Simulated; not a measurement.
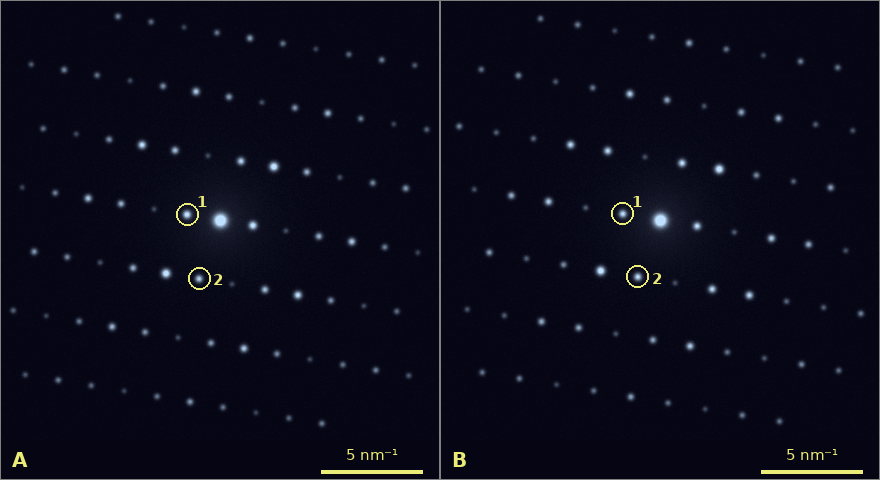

Kinematic electron diffraction patterns (120 kV, B = 0.5 Å², same scale) along [100] of the run's own cell, for the start and the end of one relaxation of TlS2 with the program, DFT, PAW plane waves, r2scan. k mesh 8×8×8. The start is a generated model structure, and the relaxation ends in the nearest stationary point of its symmetry, not necessarily the ground state. Spot 1 is 0 0 -1 and spot 2 is 0 1 -1 in both.

Start structure:

```yaml
crystal:
  lattice:
    - [3.76832, 0.00000, 0.00000]
    - [-1.88416, 3.26346, 0.00000]
    - [0.00000, -2.17564, 6.00176]
  atoms:
    - { symbol: Tl, position: [0.00000, 0.00000, 0.00000] }
    - { symbol: S, position: [0.25000, 0.50000, 0.75000] }
    - { symbol: S, position: [0.75000, 0.50000, 0.25000] }
```

Which pattern belongs to the start structure, and which to the relaxed one?

Answer. A is the start: its cell gives d(1) = 6.002 Å, d(2) = 3.211 Å and an angle of 79.7°. B is the relaxed structure, with d(1) = 5.325 Å (-11.3 %), d(2) = 3.283 Å (+2.2 %) and 78.1°.

Name reflections whose intensity changes strongly on relaxation.

Answer. 0 1 3 goes from 11 to 3.3 % of the strongest spot; 0 1 -3 goes from 20 to 8.8 % of the strongest spot; 0 2 1 goes from 9.6 to 5.1 % of the strongest spot.

What did the relaxation do to the structure and the energy?

Answer. The volume changed by -6.2 % to 23.07 Å³ an atom; with the mean shift removed, the atoms moved by up to 0.17 Å relative to the cell; the space group stayed R-3m (No. 166); the free energy fell by 49 meV an atom. Relaxed cell: a = 3.874 Å, b = 3.874 Å, c = 5.775 Å, α = 109.60°, β = 90.00°, γ = 120.00°.

The run behind this (3 atoms in its input) took 49 s (wall time) on 2 threads of Arm Neoverse V1. Launch command: `dft run input.yaml --threads 2 --pin off --max-ram 3584MiB --backend cpu --events-out ev --progress --plain --runs-dir out`. The host was shared with other jobs. The program was a development build.
